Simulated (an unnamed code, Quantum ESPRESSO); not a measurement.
# 2H-MoSe2, 2 layers, AA' stacking against a metal electrode: the electrode's level over the Fermi level at a withheld member of a series

How the rows were computed: Quantum ESPRESSO 7.5, PBE, GBRV ultrasoft. The slab is relaxed neutral under PBE-D3(BJ), then held. ESM with bc3: vacuum below and a metal electrode about 6 Å above the top atoms. Fermi-Dirac smearing of 0.004 Ry and a dense mesh. Charges are set per cell from the starting area. The series steps the charge of the slab (positive: electrons removed).

| charge of the slab | electrode's level over the Fermi level (eV) |
| --- | --- |
| 1 ×10¹³ e/cm² | 6.010 |
| 2 ×10¹³ e/cm² | 7.032 |
| 3 ×10¹³ e/cm² | 8.036 |
| 4.5 ×10¹³ e/cm² | 9.525 |
| 7 ×10¹³ e/cm² | 11.994 |
| 8 ×10¹³ e/cm² | 12.981 |

**Question.** What is the electrode's level over the Fermi level at 6 ×10¹³ e/cm²?

**Worked estimate.** The rows at 4.5 ×10¹³ e/cm² and 7 ×10¹³ e/cm² give a slope of (11.994 − (9.525))/(7 − (4.5)) = 0.9876, so a straight line gives 11.006 eV. A parabola through these and the row at 3 ×10¹³ e/cm² gives 11.008 eV.

**Check.** 11.006 eV. The line misses by 0.000 and the parabola by +0.002 eV. Both misses are under 5 % of the step from the nearer row.

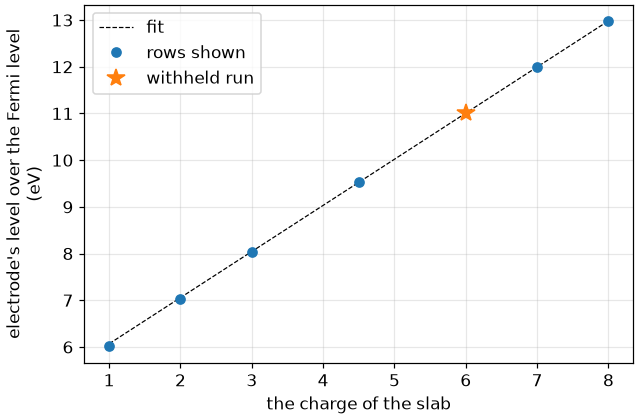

The rows shown, the fit and the withheld run.

**Limits.** Vacuum fills the gap; ions don't answer the charge; added electrons can spill towards the electrode at the most negative charges. Charges count on the starting cell, which the relaxation changed by some per cent. Members without a usable value, or on the other side of zero field or charge, are not listed.

Wall times in the study that this comes from, which may hold more runs than are used here (Quantum ESPRESSO's pw.x, SCF, PBE, MoSe2, 6 atoms, k-mesh 24×24×1, cutoff 40 Ry): 10 runs, 4.4 to 5.6 min each, on 4 MPI ranks of Arm Neoverse V1, shared host.
